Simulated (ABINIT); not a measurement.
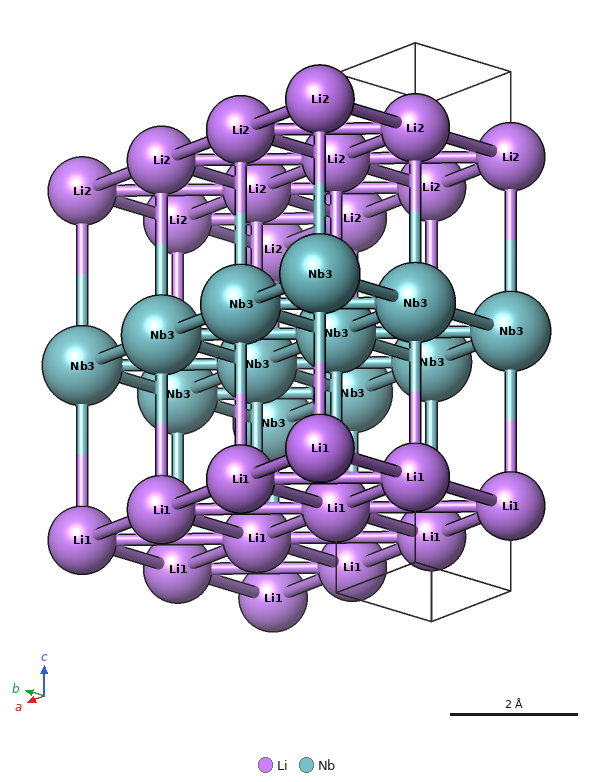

The structure (ball-and-stick view of the cell of the calculation, repeated 3 × 2 × 1, seen at an oblique angle; atoms are numbered from 1 in the order of the input). An atom can appear more than once, as a periodic image.

Optical-spectrum calculation of Li2Nb (part 1 of 2)

- system: Li2Nb (P6/mmm, 3 atoms in the cell)
- method: Kohn-Sham DFT of a periodic cell, LDA, PseudoDojo NC SR LDA v0.4.1 standard, no spin polarisation (ABINIT 10.8.3)

The structure was built on a prototype by a generator; it need not be a known phase.

Input file
```
# Datasets
ndtset 3

# Pseudopotentials
pp_dirpath "./"
pseudos "Li.upf, Nb.upf"

# Structure
acell 3*1.0
rprim
     5.2328973035     0.0000000000     0.0000000000
    -2.6164392031     4.5318089112     0.0000000000
     0.0000000000     0.0000000000    15.8552179254
ntypat 2
znucl 3 41
natom 3
typat 1 1 2
xred
            0.0            0.0   0.1638400000
            0.0            0.0   0.8361600000
            0.0            0.0            1/2

# Plane-wave basis
ecut 35.0

# k points
ngkpt 18 18 4
nshiftk 1
shiftk 0.0 0.0 0.5
istwfk *1

# Exchange and correlation
ixc 7

# Bands and occupations
occopt 3
tsmear 0.136 eV

# SCF cycle
nstep 80

# Output
iomode 3
prteig 0
prtebands 0

# Dataset 1: ground state
nband1 14
tolvrs1 1.0e-12
prtden1 1
prtwf1 0
kptopt1 1

# Dataset 2: empty bands at fixed density
iscf2 -3
getden2 1
nband2 26
nbdbuf2 4
tolwfr2 1.0e-12
nstep2 120
prtden2 0
kptopt2 1

# Dataset 3: wave functions and velocity matrix elements in the full zone
optdriver3 8
wfk_task3 "wfk_optics_fullbz"
getwfk3 2
nband3 22
kptopt3 1
prtevk3 1
inclvkb3 2
```

File optic.abi
```
&FILES
 ddkfile_1 = 'runo_DS3_1_EVK.nc',
 ddkfile_2 = 'runo_DS3_2_EVK.nc',
 ddkfile_3 = 'runo_DS3_3_EVK.nc',
 wfkfile = 'runo_DS3_WFK.nc'
/
&PARAMETERS
 broadening = 0.003675,
 domega = 0.002,
 maxomega = 0.8,
 scissor = 0.000000,
 tolerance = 0.002
/
&COMPUTATIONS
 num_lin_comp = 2,
 lin_comp = 11,33,
 num_nonlin_comp = 0
/
```

Machine: 1 thread of AMD EPYC (Zen 5), 32 GiB of memory available, shared host.

Launch command:
```bash
abinit run.abi > log 2>&1
optic optic.abi > optic.log 2>&1
```

What the program printed
```
.Version 10.8.3 of ABINIT
 DATASET    1 : space group P6/m m m (#191); Bravais hP (primitive hexag.)
================================================================================
 Values of the parameters that define the memory need for DATASET  1.
     intxc =       0    ionmov =       0      iscf =       7    lmnmax =       6
     lnmax =       6     mgfft =      90  mpssoang =       3    mqgrid =    4223
     natom =       3  nloc_mem =       1    nspden =       1   nspinor =       1
    nsppol =       1      nsym =      24    n1xccc =    2501    ntypat =       2
    occopt =       3   xclevel =       1
       mpw =        3741          nfft =       81000          nkpt =          74
================================================================================
================================================================================

 DATASET    2 : space group P6/m m m (#191); Bravais hP (primitive hexag.)
================================================================================
 Values of the parameters that define the memory need for DATASET  2.
     intxc =       0    ionmov =       0      iscf =      -3    lmnmax =       6
     lnmax =       6     mgfft =      90  mpssoang =       3    mqgrid =    4223
     natom =       3  nloc_mem =       1    nspden =       1   nspinor =       1
    nsppol =       1      nsym =      24    n1xccc =    2501    ntypat =       2
    occopt =       3   xclevel =       1
       mpw =        3741          nfft =       81000          nkpt =          74
================================================================================
================================================================================

 DATASET    3 : space group P6/m m m (#191); Bravais hP (primitive hexag.)
================================================================================
 Values of the parameters that define the memory need for DATASET  3.
     intxc =       0    ionmov =       0      iscf =       7    lmnmax =       6
     lnmax =       6     mgfft =      90  mpssoang =       3    mqgrid =    4223
     natom =       3  nloc_mem =       1    nspden =       1   nspinor =       1
    nsppol =       1      nsym =      24    n1xccc =    2501    ntypat =       2
    occopt =       3   xclevel =       1
       mpw =        3741          nfft =       81000          nkpt =          74
================================================================================
================================================================================

--------------------------------------------------------------------------------
------------- Echo of variables that govern the present computation ------------
--------------------------------------------------------------------------------
 -outvars: echo values of preprocessed input variables --------
            acell      5.2328939980E+00  5.2328939980E+00  1.5855217925E+01 Bohr
              amu      6.94100000E+00  9.29063800E+01
             ecut      3.50000000E+01 Hartree
           getden1          0
           getden2          1
           getden3          0
           getwfk1          0
           getwfk2          0
           getwfk3          2
             iscf1          7
             iscf2         -3
             iscf3          7
              ixc           7
           jdtset        1    2    3
                       outvar_i_n : Printing only first  50 k-points.
         kptrlatt       18    0    0      0   18    0      0    0    4
          kptrlen      6.34208717E+01
            natom           3
            nband1         14
            nband2         26
            nband3         22
           nbdbuf1          0
           nbdbuf2          4
           nbdbuf3          0
           ndtset           3
            ngfft          30      30      90
             nkpt          74
            nstep1         80
            nstep2        120
            nstep3         80
             nsym          24
           ntypat           2
                       prtocc : prtvol=0, do not print more k-points.
                       prtocc : prtvol=0, do not print more k-points.
                       prtocc : prtvol=0, do not print more k-points.
           occopt           3
        optdriver1          0
        optdriver2          0
        optdriver3          8
           prtden1          1
           prtden2          0
           prtden3          1
        prtebands           0
           prteig           0
           prtevk1          0
           prtevk2          0
           prtevk3          1
            prtwf1          0
            prtwf2          1
            prtwf3          1
            rprim      1.0000000000E+00 -2.8143687381E-06  0.0000000000E+00
                      -4.9999756268E-01  8.6602681097E-01  0.0000000000E+00
                       0.0000000000E+00  0.0000000000E+00  1.0000000000E+00
           shiftk      0.00000000E+00  0.00000000E+00  5.00000000E-01
          spgroup         191
           tolvrs1     1.00000000E-12
           tolvrs2     0.00000000E+00
           tolvrs3     0.00000000E+00
           tolwfr1     0.00000000E+00
           tolwfr2     1.00000000E-12
           tolwfr3     0.00000000E+00
           tsmear      4.99790782E-03 Hartree
            typat      1  1  2
         wfk_task1          0
         wfk_task2          0
         wfk_task3          7
                       outvars : Printing only first  50 k-points.
           xangst      0.0000000000E+00  0.0000000000E+00  1.3746536439E+00
                       0.0000000000E+00  0.0000000000E+00  7.0155663505E+00
                       0.0000000000E+00  0.0000000000E+00  4.1951099972E+00
            xcart      0.0000000000E+00  0.0000000000E+00  2.5977189049E+00
                       0.0000000000E+00  0.0000000000E+00  1.3257499021E+01
                       0.0000000000E+00  0.0000000000E+00  7.9276089627E+00
             xred      0.0000000000E+00  0.0000000000E+00  1.6384000000E-01
                       0.0000000000E+00  0.0000000000E+00  8.3616000000E-01
                       0.0000000000E+00  0.0000000000E+00  5.0000000000E-01
            znucl        3.00000   41.00000

================================================================================

 chkinp: Checking input parameters for consistency, jdtset=   1.

 chkinp: Checking input parameters for consistency, jdtset=   2.

 chkinp: Checking input parameters for consistency, jdtset=   3.

================================================================================
== DATASET  1 ==================================================================

--- !DatasetInfo
iteration_state: {dtset: 1, }
dimensions: {natom: 3, nkpt: 74, mband: 14, nsppol: 1, nspinor: 1, nspden: 1, mpw: 3741, }
cutoff_energies: {ecut:  35.0, pawecutdg:  -1.0, }
electrons: {nelect:   1.90000000E+01, charge:   0.00000000E+00, occopt:   3.00000000E+00, tsmear:   4.99790782E-03, }
meta: {optdriver: 0, ionmov: 0, optcell: 0, iscf: 7, paral_kgb: 0, }
...

 Exchange-correlation functional for the present dataset will be:
  LDA: Perdew-Wang 92 LSD fit to Ceperley-Alder data - ixc=7
  J.P.Perdew and Y.Wang, PRB 45, 13244 (1992)

 Real(R)+Recip(G) space primitive vectors, cartesian coordinates (Bohr,Bohr^-1):
 R(1)=  5.2328940 -0.0000147  0.0000000  G(1)=  0.1910992  0.1103304  0.0000000
 R(2)= -2.6164342  4.5318265  0.0000000  G(2)=  0.0000006  0.2206619  0.0000000
 R(3)=  0.0000000  0.0000000 15.8552179  G(3)=  0.0000000  0.0000000  0.0630707
 Unit cell volume ucvol=  3.7599903E+02 bohr^3
 Angles (23,13,12)=  9.00000000E+01  9.00000000E+01  1.20000000E+02 degrees

 getcut: wavevector=  0.0000  0.0000  0.0000  ngfft=  30  30  90
         ecut(hartree)=     35.000   => boxcut(ratio)=   2.13143

--- Pseudopotential description ------------------------------------------------
- pspini: atom type   1  psp file is ./Li.upf
   3.00000   3.00000  180309                  znucl, zion, pspdat
12 -1012 1 -1 1944                            pspcod,pspxc,lmax,lloc,mmax
     nproj     2     2     0

- pspini: atom type   2  psp file is ./Nb.upf
  41.00000  13.00000  180309                  znucl, zion, pspdat
12 -1012 2 -1 1640                            pspcod,pspxc,lmax,lloc,mmax
     nproj     2     2     2

   3.96067041E+02                                ecore*ucvol(ha*bohr**3)
--------------------------------------------------------------------------------

================================================================================

--- !BeginCycle
iteration_state: {dtset: 1, }
solver: {iscf: 7, nstep: 80, nline: 4, wfoptalg: 0, }
tolerances: {tolvrs: 1.00E-12, }
...

     iter   Etot(hartree)      deltaE(h)  residm     vres2
 ETOT  1  -76.398553974772    -7.640E+01 8.534E-02 2.156E+03
 ETOT  2  -76.261581669290     1.370E-01 6.413E-02 8.470E+03
 ETOT  3  -76.533516956211    -2.719E-01 4.306E-02 7.563E+01
 ETOT  4  -76.535815372813    -2.298E-03 7.788E-03 2.431E-01
 ETOT  5  -76.535824229368    -8.857E-06 3.618E-03 2.090E-02
 ETOT  6  -76.535824997547    -7.682E-07 4.011E-03 5.594E-03
 ETOT  7  -76.535825167992    -1.704E-07 1.062E-03 9.438E-05
 ETOT  8  -76.535825170848    -2.856E-09 5.187E-04 2.047E-06
 ETOT  9  -76.535825170915    -6.668E-11 1.366E-04 1.020E-08
 ETOT 10  -76.535825170924    -9.138E-12 8.162E-05 1.064E-10
 ETOT 11  -76.535825170917     6.992E-12 1.013E-04 2.531E-13

 At SCF step   11       vres2   =  2.53E-13 < tolvrs=  1.00E-12 =>converged.

 Cartesian components of stress tensor (hartree/bohr^3)
  sigma(1 1)=  1.45119072E-04  sigma(3 2)=  0.00000000E+00
  sigma(2 2)=  1.45119072E-04  sigma(3 1)=  0.00000000E+00
  sigma(3 3)=  9.47178617E-05  sigma(2 1)=  0.00000000E+00
```

Timing: the ABINIT run behind this (3 atoms in its input) took 3.3 min of wall time on one thread of AMD EPYC 9R45 (Zen 5). The machine was shared with other jobs, which can slow a run.
